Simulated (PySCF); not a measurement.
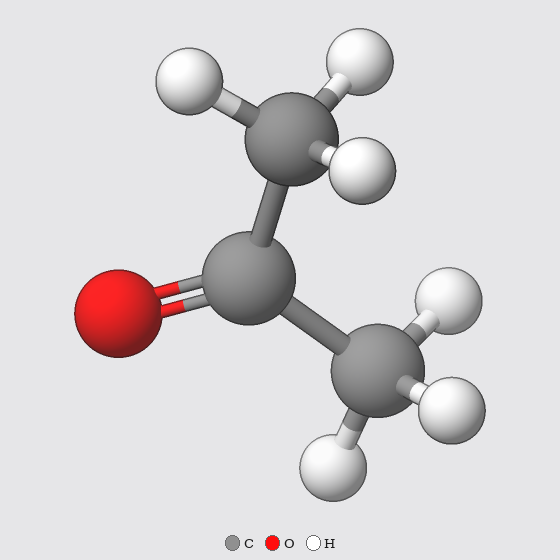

The picture shows a molecular structure as a ball-and-stick model. Double and triple bonds are drawn as two and three sticks.

Computed geometry: PBE0-D3(BJ)/def2-SVP optimisation. No frequency run is at hand to confirm it as a minimum.

Describe the molecule.

The molecule is C₃H₆O. Its SMILES string is `CC(C)=O`. It has no ring. Among its groups: ketone. This geometry has C2v symmetry. Coordination: 2 C tetrahedral; 1 C trigonal planar.

More results for the same structure follow; atom numbers are the same in all pictures, views and colours differ.

Geometry

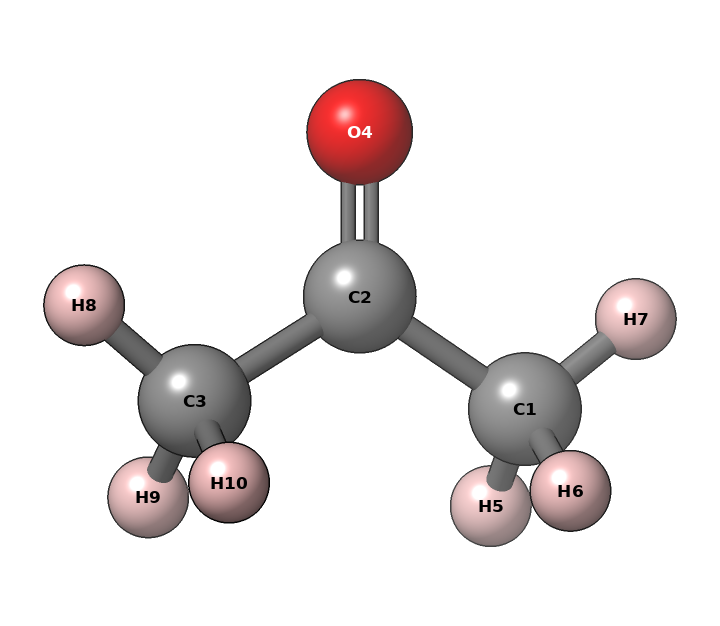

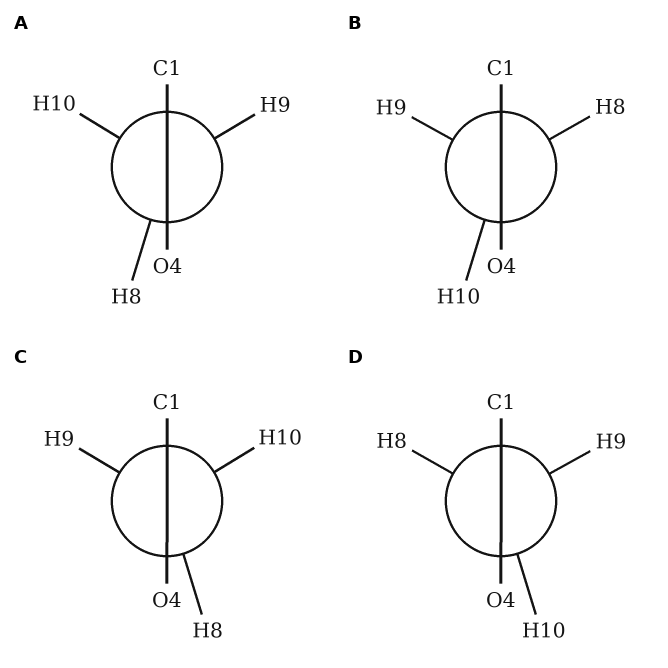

Distant atoms are faded towards the background colour. Bonds that would overlap in a projection are set slightly apart. No frequency run is at hand to confirm it as a minimum.

**Which Newman projection shows the view along C2–C3, with C2 in front?**

C. The torsion angle O4–C2–C3–H8 is 0°, synperiplanar (eclipsed).

Levels of theory compared

No frequency run is at hand to confirm it as a minimum. Program: PySCF 2.14.0.

Tabulate HOMO energy (eV), HOMO–LUMO gap (eV), dipole (D) at these levels: B97-2/pcSseg-2; BHandHLYP/pcSseg-2; CAM-B3LYP/pcSseg-2; LC-wPBE/pcSseg-2; PBE0/6-311+G(2d,p); PBE0/6-31G; PBE0/6-31G*; PBE0/STO-3G; PBE0/def2-SVP; PBE0/def2-TZVP; WP04/pcSseg-2; ωB97X-D/pcSseg-2.

```csv
level,HOMO energy (eV),HOMO–LUMO gap (eV),dipole (D)
B97-2/pcSseg-2,−6.98,6.48,3.04
BHandHLYP/pcSseg-2,−8.84,9.66,3.22
CAM-B3LYP/pcSseg-2,−8.75,9.52,3.14
LC-wPBE/pcSseg-2,−10.04,12.04,3.14
"PBE0/6-311+G(2d,p)",−7.27,6.82,3.09
PBE0/6-31G,−7.01,6.84,3.09
PBE0/6-31G*,−6.94,6.92,2.83
PBE0/STO-3G,−4.12,6.98,1.78
PBE0/def2-SVP,−7.09,6.91,2.86
PBE0/def2-TZVP,−7.23,6.88,2.99
WP04/pcSseg-2,−8.37,5.66,3.13
ωB97X-D/pcSseg-2,−9.17,10.63,3.11
```

Charges

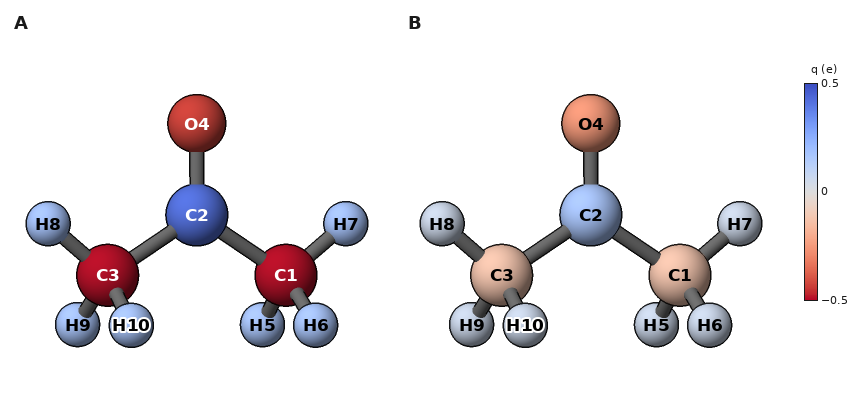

Atomic charges of one calculation by 2 schemes, on one colour scale. No frequency run is at hand to confirm it as a minimum. Level of theory: PBE0/6-311+G(2d,p) (PySCF 2.14.0).

**The schemes are Hirshfeld, IAO. Which panel shows which?**

A IAO, B Hirshfeld.

List the charges (e), one line for each set of equivalent atoms.

```csv
atom,IAO,Hirshfeld
"C1, C3",−0.48,−0.12
C2,0.41,0.16
O4,−0.42,−0.25
"H5, H6, H9…",0.16,0.06
"H7, H8",0.17,0.05
```

NMR shielding

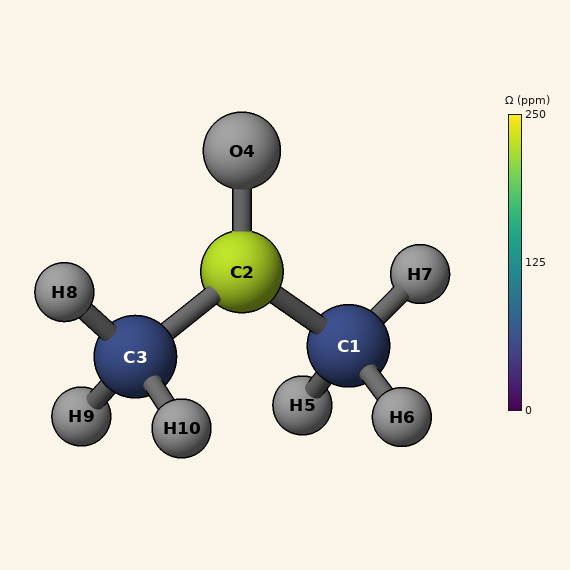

The C atoms are coloured by the span of their shielding tensor. No frequency run is at hand to confirm it as a minimum. Properties computed with GIAO CAM-B3LYP/pcSseg-2 NMR shielding, non-relativistic, gas phase (PySCF 2.14.0). Principal shieldings σ11 ≤ σ22 ≤ σ33, span Ω = σ33 − σ11, skew κ = 3(σiso − σ22)/Ω.

**Which C atom has the most anisotropic shielding?**

C2, with a span of 223 ppm.

Give the shielding tensors of the C atoms.

```csv
atom,σ11,σ22,σ33,σiso,Ω,κ
"C1, C3",130.4,131.1,190.0,150.5,59.6,0.98
C2,−124.0,−83.5,98.7,−36.3,222.8,0.64
```

Shieldings and span in ppm.

Cost: 13 timed runs behind this (inputs of 10 atoms) took 2.7 to 47 s of wall time each (median 28 s), on one thread (processor not recorded). Of these: PBE0/STO-3G NMR shielding, 2.7 s; PBE0/6-31G* NMR shielding, 6.4 s; PBE0/def2-TZVP NMR shielding, 18 s; B97-2/pcSseg-2 NMR shielding, 28 s; wB97X-D/pcSseg-2 NMR shielding, 36 s; LC-wPBE/pcSseg-2 NMR shielding, 47 s. This isn't a like-for-like benchmark.
